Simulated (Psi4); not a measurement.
Si2H3F: excited-state calculation

Si2H3F, multiplicity 3, SMILES F[Si][SiH3], computed with TDHF/6-31G**, UHF, ZORA (Psi4 1.11).

The geometry comes from this level: GFN2-xTB (4 decimals).

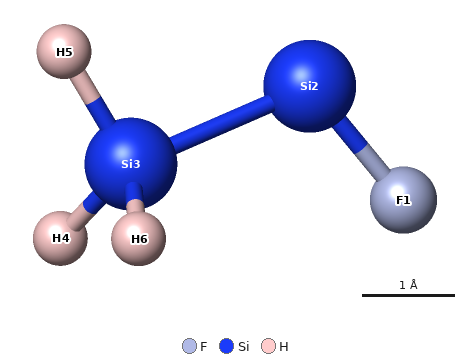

*The structure as given in the input (ball-and-stick view, seen at a tilt; atoms are numbered from 1 in the order of the input).*

Bond lengths as drawn: F–Si 1.66 Å, H–Si 1.46 to 1.47 Å and Si–Si 2.27 Å.

## Input file (fh3si2.py)
```python
import psi4
from rdkit import Chem

psi4.set_memory(1600000000)
psi4.set_num_threads(1)
psi4.set_output_file('psi4.out', False)

rd = Chem.SDMolSupplier('fh3si2.sdf', removeHs=False, sanitize=False)[0]
xyz = rd.GetConformer().GetPositions()
atoms = '\n'.join(f'{a.GetSymbol()} {x:.4f} {y:.4f} {z:.4f}' for a, (x, y, z) in zip(rd.GetAtoms(), xyz))
m = psi4.geometry('0 3\n' + atoms + '\nno_reorient\nno_com')

psi4.set_options(dict(basis='6-31G**', reference='uhf', scf_type='pk', save_jk=True, soscf=True, relativistic='zora'))

from psi4.driver.procrouting.response.scf_response import tdscf_excitations
e, wfn = psi4.energy("hf", return_wfn=True)
states = tdscf_excitations(wfn, states=8, tda=False)
for k, s in enumerate(states, 1):
    print(f"root {k}: {s['EXCITATION ENERGY'] * 27.211386:.4f} eV  f = {s['OSCILLATOR STRENGTH (LEN)']:.4f}  {s['SYMMETRY']}")
print(f'hf energy: {e:.10f} Eh')
```

## File fh3si2.sdf
```

     RDKit          3D

  6  5  0  0  0  0  0  0  0  0999 V2000
    0.3056   -2.2649    1.2556 F   0  0  0  0  0  0  0  0  0  0  0  0
    1.1827   -1.1604    0.3724 Si  0  0  0  0  0  2  0  0  0  0  0  0
   -0.1769    0.5401   -0.2728 Si  0  0  0  0  0  4  0  0  0  0  0  0
   -1.2969    0.1800   -1.1561 H   0  0  0  0  0  0  0  0  0  0  0  0
    0.7713    1.3768   -1.0091 H   0  0  0  0  0  0  0  0  0  0  0  0
   -0.7859    1.3285    0.8100 H   0  0  0  0  0  0  0  0  0  0  0  0
  2  1  1  0
  3  2  1  0
  4  3  1  0
  5  3  1  0
  6  3  1  0
M  RAD  1   2   3
M  END
$$$$
```

Command:
```bash
python fh3si2.py
```

## The program's output
```
Psi4 1.11 release

Relativistic analytic gradients are not implemented yet, re-routing to finite differences.

   => Loading Basis Set <=

    Name: 6-31G**
    Role: ORBITAL
    Keyword: BASIS

         ---------------------------------------------------------
                                   SCF
                              UHF Reference
                        1 Threads,   1525 MiB Core
         ---------------------------------------------------------

  ==> Geometry <==

    Molecular point group: c1
    Full point group: C1

    Geometry (in Angstrom), charge = 0, multiplicity = 3:

       Center              X                  Y                   Z               Mass
    ------------   -----------------  -----------------  -----------------  -----------------
         F            0.305600000000    -2.264900000000     1.255600000000    18.998403162730
         SI           1.182700000000    -1.160400000000     0.372400000000    27.976926534650
         SI          -0.176900000000     0.540100000000    -0.272800000000    27.976926534650
         H           -1.296900000000     0.180000000000    -1.156100000000     1.007825032230
         H            0.771300000000     1.376800000000    -1.009100000000     1.007825032230
         H           -0.785900000000     1.328500000000     0.810000000000     1.007825032230

  Running in c1 symmetry.

  Rotational constants: A =      0.61683  B =      0.08180  C =      0.07396 [cm^-1]
  Rotational constants: A =  18492.09549  B =   2452.40019  C =   2217.38752 [MHz]
  Nuclear repulsion =  132.965948828869529

  Charge       = 0
  Multiplicity = 3
  Electrons    = 40
  Nalpha       = 21
  Nbeta        = 19

  ==> Algorithm <==

  SCF Algorithm Type is PK.
  DIIS enabled.
  MOM disabled.
  Fractional occupation disabled.
  Guess Type is SAD.
  Energy threshold   = 1.00e-06
  Density threshold  = 1.00e-06
  Integral threshold = 1.00e-12

  ==> Primary Basis <==

  Basis Set: 6-31G**
    Blend: 6-31G**
    Number of shells: 31
    Number of basis functions: 68
    Number of Cartesian functions: 68
    Spherical Harmonics?: false
    Max angular momentum: 2

  ==> Integral Setup <==

  Using in-core PK algorithm.
   Calculation information:
      Number of atoms:                   6
      Number of AO shells:              31
      Number of primitives:             84
      Number of atomic orbitals:        68
      Number of basis functions:        68

      Integral cutoff                 1.00e-12
      Number of threads:                 1

  Performing in-core PK
  Using 5506062 doubles for integral storage.
  We computed 106743 shell quartets total.
  Whereas there are 123256 unique shell quartets.

  ==> DiskJK: Disk-Based J/K Matrices <==

    J tasked:                  Yes
    K tasked:                  Yes
    wK tasked:                  No
    Memory [MiB]:             1144
    Schwarz Cutoff:          1E-12

 OEINTS: Using relativistic (ZORA) kinetic integrals.

        ____  ____  ___  ___
       /_  / / __ \/ _ \/ _ |
        / /_/ /_/ / , _/ __ |
       /___/\____/_/|_/_/ |_|
      ========================

  ==> ZORA Details <==
    Total number of grid points: 1430554
    Total number of batches: 9183
    Using 1 thread(s)

  Minimum eigenvalue in the overlap matrix is 6.2588146898E-03.
  Reciprocal condition number of the overlap matrix is 1.1278229221E-03.
    Using symmetric orthogonalization.

  ==> Pre-Iterations <==

  SCF Guess: Superposition of Atomic Densities via on-the-fly atomic UHF (no occupation information).

   -------------------------
    Irrep   Nso     Nmo
   -------------------------
     A         68      68
   -------------------------
    Total      68      68
   -------------------------

  ==> Iterations <==

                        Total Energy        Delta E     RMS |[F,P]|

   @UHF iter SAD:  -680.01944936379709   -6.80019e+02   0.00000e+00
   @UHF iter   1:  -680.87222180802792   -8.52772e-01   4.68759e-03 DIIS/ADIIS
   @UHF iter   2:  -680.92361557930087   -5.13938e-02   2.92610e-03 DIIS/ADIIS
   @UHF iter   3:  -680.93804529496128   -1.44297e-02   5.43166e-04 SOSCF, nmicro=5
   @UHF iter   4:  -680.94050241488071   -2.45712e-03   2.63161e-05 SOSCF, nmicro=5
   @UHF iter   5:  -680.94050780129157   -5.38641e-06   5.92525e-07 SOSCF, nmicro=5
   @UHF iter   6:  -680.94050780376699   -2.47542e-09   4.44714e-08 SOSCF, nmicro=conv
  Energy and wave function converged.

  ==> Post-Iterations <==

   @Spin Contamination Metric:   8.611749027E-03
   @S^2 Expected:                2.000000000E+00
   @S^2 Observed:                2.008611749E+00
   @S   Expected:                1.000000000E+00
   @S   Observed:                1.000000000E+00

    Orbital Energies [Eh]
    ---------------------

    Alpha Occupied:

       1A    -69.179835     2A    -69.140009     3A    -26.323986
       4A     -6.206667     5A     -6.172199     6A     -4.291148
       7A     -4.287420     8A     -4.279938     9A     -4.253926
      10A     -4.251164    11A     -4.250778    12A     -1.557823
      13A     -0.787679    14A     -0.712786    15A     -0.646020
      16A     -0.638546    17A     -0.566253    18A     -0.501941
      19A     -0.498744    20A     -0.383089    21A     -0.297707

    Alpha Virtual:

      22A      0.097218    23A      0.142945    24A      0.168843
      25A      0.194785    26A      0.230386    27A      0.285380
      28A      0.347654    29A      0.348659    30A      0.379315
      31A      0.392143    32A      0.393197    33A      0.493568
      34A      0.536831    35A      0.665492    36A      0.692263
      37A      0.776602    38A      0.781194    39A      0.859298
      40A      0.868555    41A      0.902341    42A      0.904578
      43A      1.027039    44A      1.143636    45A      1.393781
      46A      1.434408    47A      1.445440    48A      1.537524
      49A      1.602762    50A      1.636332    51A      1.890035
      52A      2.154919    53A      2.161198    54A      2.263611
      55A      2.295532    56A      2.295550    57A      2.349135
      58A      2.363229    59A      2.486976    60A      2.520725
      61A      2.534568    62A      2.814923    63A      3.048094
      64A      3.098429    65A      3.118469    66A      3.248638
      67A      3.347720    68A      4.385523

    Beta Occupied:

       1A    -69.169416     2A    -69.138558     3A    -26.317219
       4A     -6.190988     5A     -6.169866     6A     -4.274515
       7A     -4.266556     8A     -4.262635     9A     -4.250169
      10A     -4.250133    11A     -4.248020    12A     -1.539931
      13A     -0.747129    14A     -0.686512    15A     -0.613675
      16A     -0.611721    17A     -0.508588    18A     -0.487393
      19A     -0.461726

    Beta Virtual:

      20A      0.003663    21A      0.064703    22A      0.132711
      23A      0.167139    24A      0.209628    25A      0.211431
      26A      0.260157    27A      0.325514    28A      0.365711
      29A      0.378018    30A      0.390746    31A      0.447254
      32A      0.448959    33A      0.521760    34A      0.555452
      35A      0.719713    36A      0.734642    37A      0.826006
      38A      0.849311    39A      0.873722    40A      0.875101
      41A      0.942258    42A      0.957780    43A      1.064004
      44A      1.160370    45A      1.408651    46A      1.436307
      47A      1.453742    48A      1.545152    49A      1.618970
      50A      1.648162    51A      1.894766    52A      2.159031
      53A      2.165420    54A      2.266649    55A      2.302306
      56A      2.306316    57A      2.354909    58A      2.366288
      59A      2.490326    60A      2.522439    61A      2.538868
      62A      2.818301    63A      3.061329    64A      3.102795
      65A      3.119465    66A      3.269404    67A      3.353749
      68A      4.392065

    Final Occupation by Irrep:
              A
    DOCC [    19 ]
    SOCC [     2 ]
    NA   [    21 ]
    NB   [    19 ]

  @UHF Final Energy:  -680.94050780376699

   => Energetics <=

    Nuclear Repulsion Energy =            132.9659488288695286
    One-Electron Energy =               -1210.3905020733009223
    Two-Electron Energy =                 396.4840454406642607
    Total Energy =                       -680.9405078037671046

  UHF NO Occupations:
  HONO-2 :   19  A 1.9965135
  HONO-1 :   20  A 1.0000000
  HONO-0 :   21  A 1.0000000
  LUNO+0 :   22  A 0.0034865
  LUNO+1 :   23  A 0.0002486
  LUNO+2 :   24  A 0.0002310
  LUNO+3 :   25  A 0.0001123

Computation Completed

Properties will be evaluated at   0.000000,   0.000000,   0.000000 [a0]

Properties computed using the SCF density matrix

 Multipole Moments:

 ------------------------------------------------------------------------------------
     Multipole            Electronic (a.u.)      Nuclear  (a.u.)        Total (a.u.)
 ------------------------------------------------------------------------------------

 L = 1.  Multiply by 2.5417464519 to convert [e a0] to [Debye]
 Dipole X            :        -28.9337403           29.3287384            0.3949982
 Dipole Y            :         49.9899713          -49.4786991            0.5112722
 Dipole Z            :        -21.8355550           21.4287384           -0.4068167
 Magnitude           :                                                    0.7634937

 ------------------------------------------------------------------------------------

	total time  =         14 seconds =       0.23 minutes

******************************************************************************************
**********                               WARNING                                **********
**********       The names of excited state variables changed between 1.5       **********
**********     and 1.6. For a quick solution, remove the symmetry specifier     **********
**********   from the variable name. For full details, see 'Notes on Psivars'   **********
**********                        in the documentation.                         **********
******************************************************************************************

         ---------------------------------------------------------
                         TDSCF excitation energies
         ---------------------------------------------------------

  ==> Options <==

     Residual threshold  : 1.0000e-04
     Initial guess       : denominators
     Reference           : UHF
     Solver type         : RPA (Hamiltonian)

  ==> Requested Excitations <==

      8 singlet states with A symmetry

  ==> Seeking the lowest 8 singlet states with A symmetry

                        Generalized Hamiltonian Solver

  ==> Options <==

    Max number of iterations        = 60
    Eigenvector tolerance           = 1.0000e-04
    Max number of expansion vectors = 1600

  => Iterations <=
                              Max[D[value]]     Max[|R|]   # vectors
  HamiltonianSolver iter   1:   3.00289e-01  2.12417e-01     32
  HamiltonianSolver iter   2:   2.61519e-02  6.67331e-02     48
  HamiltonianSolver iter   3:   2.32001e-03  3.47128e-02     64
  HamiltonianSolver iter   4:   4.93864e-04  1.93521e-02     80
  HamiltonianSolver iter   5:   1.04752e-04  7.53319e-03     96
  HamiltonianSolver iter   6:   2.15705e-03  9.41487e-02    112
  HamiltonianSolver iter   7:   2.61147e-03  3.22668e-02    126
  HamiltonianSolver iter   8:   2.18153e-04  1.09958e-02    136
  HamiltonianSolver iter   9:   2.73494e-05  4.88861e-03    140
  HamiltonianSolver iter  10:   5.26801e-06  2.02135e-03    142
  HamiltonianSolver iter  11:   5.92580e-07  6.57642e-04    144
  HamiltonianSolver iter  12:   5.04432e-08  2.41135e-04    146
  HamiltonianSolver iter  13:   6.53215e-09  1.05677e-04    148
  HamiltonianSolver iter  14:   9.82405e-10  8.62312e-05    150      Converged

******************************************************************************************
**********                               WARNING                                **********
**********  Length-gauge rotatory strengths are **NOT** gauge-origin invariant  **********
******************************************************************************************

                                    Excitation Energy         Total Energy        Oscillator Strength             Rotatory Strength
     #   Sym: GS->ES (Trans)        au              eV              au          au (length)    au (velocity)    au (length)    au (velocity)
    ---- -------------------- --------------- --------------- --------------- --------------- --------------- --------------- ---------------
     1        A->A (1 A)       0.13300         3.61905        -680.80751       0.0064          0.0046         -0.0000         -0.0003
     2        A->A (1 A)       0.18809         5.11823        -680.75242       0.0466          0.0592          0.0002          0.0003
     3        A->A (1 A)       0.20691         5.63036        -680.73360       0.0019          0.0220         -0.0004         -0.0002
     4        A->A (1 A)       0.21972         5.97879        -680.72079       0.0549          0.0438          0.0001          0.0000
     5        A->A (1 A)       0.25707         6.99512        -680.68344       0.0228          0.0179         -0.0003         -0.0001
     6        A->A (1 A)       0.26160         7.11843        -680.67891       0.0350          0.0097         -0.0002         -0.0003
     7        A->A (1 A)       0.27586         7.50646        -680.66465       0.0041          0.0029         -0.0002         -0.0002
     8        A->A (1 A)       0.28965         7.88175        -680.65086       0.0463          0.0482          0.0003          0.0004

Contributing excitations and de-excitations
Only contributions with abs(coeff) > 1.00e-01 will be printed:

Excited State    1 (1 A):   0.13300 au   342.59 nm f = 0.0064
Alpha orbitals:
  Sums of squares: Xssq =  1.000926e+00; Yssq =  1.642488e-03; Xssq - Yssq =  9.992834e-01
     21a (a) ->  22a (a)   -0.962163 (92.576%)
     21a (a) ->  23a (a)   -0.140557 ( 1.976%)
     21a (a) ->  25a (a)   -0.142372 ( 2.027%)
     21a (a) ->  33a (a)    0.156352 ( 2.445%)
Beta orbitals:
  Sums of squares: Xssq =  1.232165e-03; Yssq =  5.156003e-04; Xssq - Yssq =  7.165644e-04

Excited State    2 (1 A):   0.18809 au   242.24 nm f = 0.0466
Alpha orbitals:
  Sums of squares: Xssq =  1.147791e-01; Yssq =  7.623835e-03; Xssq - Yssq =  1.071553e-01
     20a (a) ->  22a (a)   -0.182930 ( 3.346%)
     20a (a) ->  23a (a)    0.108648 ( 1.180%)
     21a (a) ->  24a (a)   -0.191039 ( 3.650%)
Beta orbitals:
  Sums of squares: Xssq =  8.997357e-01; Yssq =  6.890939e-03; Xssq - Yssq =  8.928447e-01
     13a (b) ->  20a (b)    0.110085 ( 1.212%)
     17a (b) ->  20a (b)   -0.250413 ( 6.271%)
     19a (b) ->  20a (b)    0.887652 (78.793%)

Excited State    3 (1 A):   0.20691 au   220.21 nm f = 0.0019
Alpha orbitals:
  Sums of squares: Xssq =  8.542934e-01; Yssq =  3.532161e-03; Xssq - Yssq =  8.507612e-01
     21a (a) ->  22a (a)    0.128902 ( 1.662%)
     21a (a) ->  23a (a)   -0.840249 (70.602%)
     21a (a) ->  26a (a)   -0.275390 ( 7.584%)
     21a (a) ->  32a (a)   -0.146383 ( 2.143%)
Beta orbitals:
  Sums of squares: Xssq =  1.532552e-01; Yssq =  4.016388e-03; Xssq - Yssq =  1.492388e-01
     19a (b) ->  21a (b)    0.357257 (12.763%)

Excited State    4 (1 A):   0.21972 au   207.37 nm f = 0.0549
Alpha orbitals:
  Sums of squares: Xssq =  9.785824e-01; Yssq =  2.185570e-03; Xssq - Yssq =  9.763968e-01
     20a (a) ->  22a (a)    0.943560 (89.031%)
     20a (a) ->  23a (a)    0.150010 ( 2.250%)
     20a (a) ->  33a (a)   -0.133108 ( 1.772%)
     21a (a) ->  24a (a)   -0.126557 ( 1.602%)
Beta orbitals:
  Sums of squares: Xssq =  2.454512e-02; Yssq =  9.419600e-04; Xssq - Yssq =  2.360316e-02
     19a (b) ->  20a (b)    0.117349 ( 1.377%)

Excited State    5 (1 A):   0.25707 au   177.24 nm f = 0.0228
Alpha orbitals:
  Sums of squares: Xssq =  2.310728e-01; Yssq =  4.247086e-03; Xssq - Yssq =  2.268258e-01
     20a (a) ->  24a (a)    0.245274 ( 6.016%)
     21a (a) ->  23a (a)   -0.356832 (12.733%)
Beta orbitals:
  Sums of squares: Xssq =  7.751875e-01; Yssq =  2.013295e-03; Xssq - Yssq =  7.731742e-01
     17a (b) ->  21a (b)    0.232599 ( 5.410%)
     18a (b) ->  20a (b)   -0.229407 ( 5.263%)
     19a (b) ->  21a (b)   -0.791950 (62.718%)

Excited State    6 (1 A):   0.26160 au   174.17 nm f = 0.0350
Alpha orbitals:
  Sums of squares: Xssq =  9.523980e-01; Yssq =  4.916389e-03; Xssq - Yssq =  9.474816e-01
     20a (a) ->  23a (a)   -0.369535 (13.656%)
     20a (a) ->  26a (a)   -0.120648 ( 1.456%)
     21a (a) ->  24a (a)   -0.871758 (75.996%)
Beta orbitals:
  Sums of squares: Xssq =  5.381677e-02; Yssq =  1.298351e-03; Xssq - Yssq =  5.251842e-02
     19a (b) ->  20a (b)   -0.150950 ( 2.279%)

Excited State    7 (1 A):   0.27586 au   165.17 nm f = 0.0041
Alpha orbitals:
  Sums of squares: Xssq =  9.783491e-02; Yssq =  2.983664e-03; Xssq - Yssq =  9.485125e-02
     18a (a) ->  22a (a)    0.125951 ( 1.586%)
     21a (a) ->  23a (a)   -0.109238 ( 1.193%)
     21a (a) ->  25a (a)    0.154652 ( 2.392%)
Beta orbitals:
  Sums of squares: Xssq =  9.068842e-01; Yssq =  1.735417e-03; Xssq - Yssq =  9.051488e-01
     18a (b) ->  20a (b)    0.833360 (69.449%)
     18a (b) ->  22a (b)   -0.233100 ( 5.434%)
     18a (b) ->  23a (b)    0.181843 ( 3.307%)
     18a (b) ->  26a (b)    0.124405 ( 1.548%)
     19a (b) ->  21a (b)   -0.259431 ( 6.730%)

Excited State    8 (1 A):   0.28965 au   157.31 nm f = 0.0463
Alpha orbitals:
  Sums of squares: Xssq =  3.055737e-01; Yssq =  3.068294e-03; Xssq - Yssq =  3.025054e-01
     18a (a) ->  24a (a)   -0.150321 ( 2.260%)
     20a (a) ->  23a (a)   -0.457579 (20.938%)
     20a (a) ->  26a (a)   -0.126559 ( 1.602%)
Beta orbitals:
  Sums of squares: Xssq =  6.999043e-01; Yssq =  2.409728e-03; Xssq - Yssq =  6.974946e-01
     17a (b) ->  20a (b)    0.666986 (44.487%)
     17a (b) ->  22a (b)   -0.155034 ( 2.404%)
     17a (b) ->  23a (b)    0.133351 ( 1.778%)
     18a (b) ->  21a (b)   -0.272593 ( 7.431%)
     18a (b) ->  24a (b)    0.145017 ( 2.103%)
     19a (b) ->  20a (b)    0.289396 ( 8.375%)

******************************************************************************************
**********                               WARNING                                **********
**********       The names of excited state variables changed between 1.5       **********
**********     and 1.6. For a quick solution, remove the symmetry specifier     **********
**********   from the variable name. For full details, see 'Notes on Psivars'   **********
**********                        in the documentation.                         **********
******************************************************************************************
```

## Standard output
```
root 1: 3.6191 eV  f = 0.0064  A
root 2: 5.1182 eV  f = 0.0466  A
root 3: 5.6304 eV  f = 0.0019  A
root 4: 5.9788 eV  f = 0.0549  A
root 5: 6.9951 eV  f = 0.0228  A
root 6: 7.1184 eV  f = 0.0350  A
root 7: 7.5065 eV  f = 0.0041  A
root 8: 7.8817 eV  f = 0.0463  A
hf energy: -680.9405078038 Eh
```

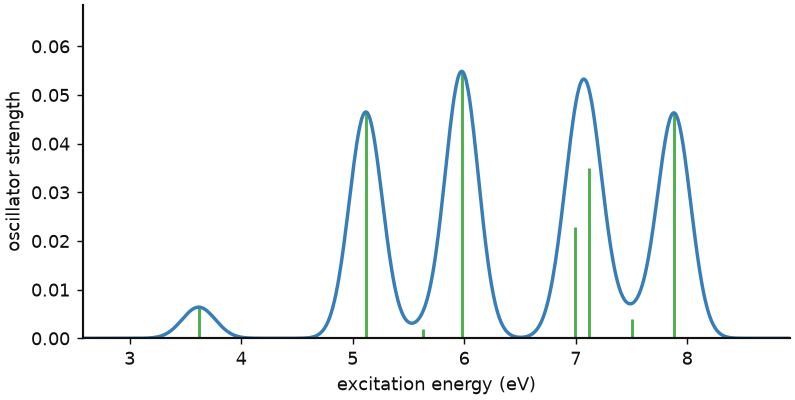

*Computed excitations as sticks (degenerate states added up, dark ones marked on the axis), with a Gaussian envelope of 0.35 eV full width at half maximum, scaled to the tallest.*

Of the 8 states the lowest lies at 3.62 eV (f = 0.006); the strongest line is at 5.98 eV, or 207 nm (f = 0.055).

## Results in brief

- outcome: converged
- total energy: −680.940508 hartree
- basis functions: 68
- ⟨S²⟩: 2.009
- dipole moment: 1.94 D
- lowest excitation: 3.62 eV
- hardware: 1 thread of Intel Xeon @ 2.50GHz (Skylake/Cascade Lake), 16 GiB of memory available, shared host
- wall time: 28 s
- peak memory: 0.44 GiB

## Notes

Settings chosen away from the usual ones: soscf set to true.
